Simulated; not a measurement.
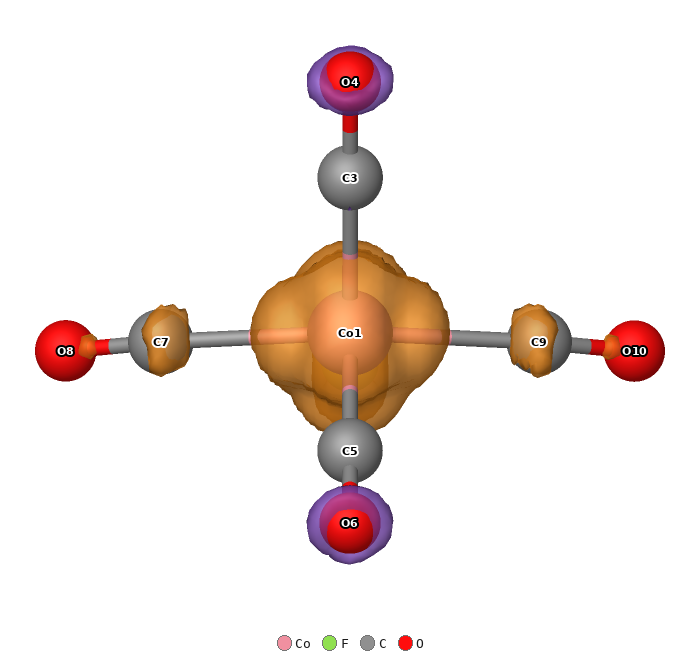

*C4CoFO4 (triplet). Isosurfaces of the spin density (α minus β) at +0.05 (orange) and −0.05 e/Å³ (purple), seen from one side.*

Geometry: r2SCAN-D4/def2-SVP; ⟨S²⟩ = 2.06, above the pure value of 2.00.

Computed with UKS PBE0-D4/def2-TZVP.

```yaml
atoms:
  - { symbol: Co, position_ang: [-0.0598, 0.0000, 0.0558] }
  - { symbol: F, position_ang: [-1.4652, -0.0015, 1.3676] }
  - { symbol: C, position_ang: [-0.1443, 0.0004, -1.7935] }
  - { symbol: O, position_ang: [-0.1878, 0.0005, -2.9369] }
  - { symbol: C, position_ang: [1.7785, 0.0013, 0.2729] }
  - { symbol: O, position_ang: [2.9157, 0.0021, 0.3991] }
  - { symbol: C, position_ang: [-0.4944, 1.9304, 0.4589] }
  - { symbol: O, position_ang: [-0.9276, 2.9003, 0.8610] }
  - { symbol: C, position_ang: [-0.4915, -1.9313, 0.4572] }
  - { symbol: O, position_ang: [-0.9236, -2.9022, 0.8580] }
```

Describe the spin distribution.

Answer. The unpaired spin (2 electrons) lies mostly on Co1 (about 1.9) and F2 (about 0.1), in electrons by Hirshfeld's partition.

Time and hardware: the PBE0-D4/def2-TZVP single point behind this (10 atoms in its input) took 22 s of wall time on 4 threads of Arm Neoverse V2. Launch command: `dft run in.yaml --threads 4 --pin off --events-out ev --progress --plain --max-ram 4787MiB`. The host was shared, so the time is rough. The program was a development build.
